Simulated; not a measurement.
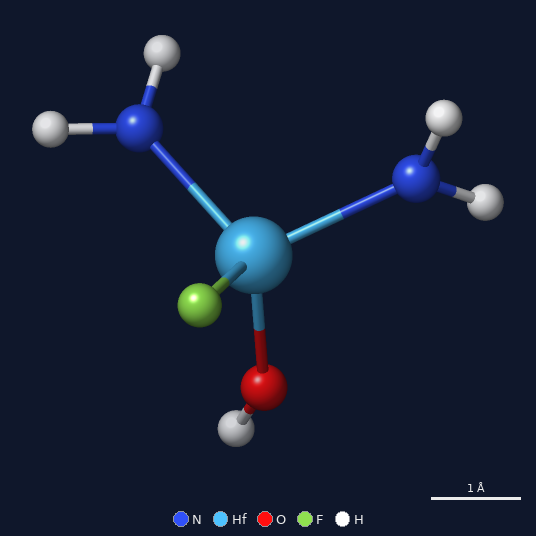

The picture shows the input geometry.

The calculation was set up as follows.

```yaml
crystal:
  periodic: [false, false, false]
  atoms:
    - {symbol: N, position_ang: [-1.352325, 0.665996, 1.006236]}
    - {symbol: Hf, position_ang: [0.260096, 0.446111, -0.214310]}
    - {symbol: N, position_ang: [1.181600, -1.278716, 0.358525]}
    - {symbol: O, position_ang: [-0.419823, 0.368299, -2.022672]}
    - {symbol: F, position_ang: [1.559084, 1.857195, -0.020304]}
    - {symbol: H, position_ang: [-2.316986, 0.648003, 0.707329]}
    - {symbol: H, position_ang: [-1.321296, 0.918908, 1.984063]}
    - {symbol: H, position_ang: [0.759958, -2.009958, 0.912456]}
    - {symbol: H, position_ang: [2.135688, -1.538557, 0.150619]}
    - {symbol: H, position_ang: [-0.485995, -0.077291, -2.861932]}
basis:
  gaussian: {orbitals: def2-SVP}
hamiltonian: {xc: {name: BLYP}}
md: {timestep: 1 fs, n_steps: 50, ensemble: nve, temperature: 500, initial_velocities: maxwell_boltzmann, seed: 69}
```

Command:

```sh
dft run in.yaml --threads 4 --pin off --events-out ev --progress --plain --max-ram 10444MiB
```

What the program printed (its end):

```
mean field -9129.83772500 eV, -335.5153479675 hartree, gradient 1.6e-5 eV, S^2 0.000000; 1 other end points of the search recorded, 0 dependent functions left out
the calculation of the forces begins
reference -9129.83816296 eV, -335.5153640621 hartree; 24, 24 occupied and 89, 89 virtual orbitals, 1239 factors
md step    50: t =    50.00 fs  T =   182.8 K  F+E_penalty+E_count = -9129.83772500 eV  E_kin = 0.189068 eV  conserved = -9129.64865741 eV  (50 SCF iters)
Total energy: -9129.83816296 eV, -335.5153640621 hartree
Atom 0 at    -1.272241     0.652960     1.076250 Å, force     2.304298     0.473250     1.605245 eV/Å
Atom 1 at     0.245783     0.446029    -0.248338 Å, force    -0.009967     0.012408     0.045285 eV/Å
Atom 2 at     1.254296    -1.141496     0.485146 Å, force    -1.023430    -2.007513     2.178823 eV/Å
Atom 3 at    -0.458727     0.369982    -2.055315 Å, force     0.007734     0.100266     0.371616 eV/Å
Atom 4 at     1.604014     1.731849     0.130416 Å, force     0.648033     1.026193    -0.029564 eV/Å
Atom 5 at    -2.210489     0.513549     0.857181 Å, force    -2.624468    -0.242723    -0.262679 eV/Å
Atom 6 at    -1.121286     0.841767     2.100610 Å, force    -0.388518    -0.143268    -0.966451 eV/Å
Atom 7 at     0.831184    -1.713955     1.310603 Å, force     0.590666     0.975558    -1.641731 eV/Å
Atom 8 at     2.238057    -1.370793     0.536367 Å, force     0.752605    -0.047791    -0.291454 eV/Å
Atom 9 at    -0.784092     0.295163    -2.941882 Å, force    -0.256952    -0.146382    -1.009090 eV/Å
Dipole moment:    -0.366861    -0.280988    -0.001840 e Å
```

Self-consistency was reached.

Run time: the calculation behind this (10 atoms in its input) took 53 s of wall time on 4 threads of Arm Neoverse V2. The host was shared, and the program was a development build.
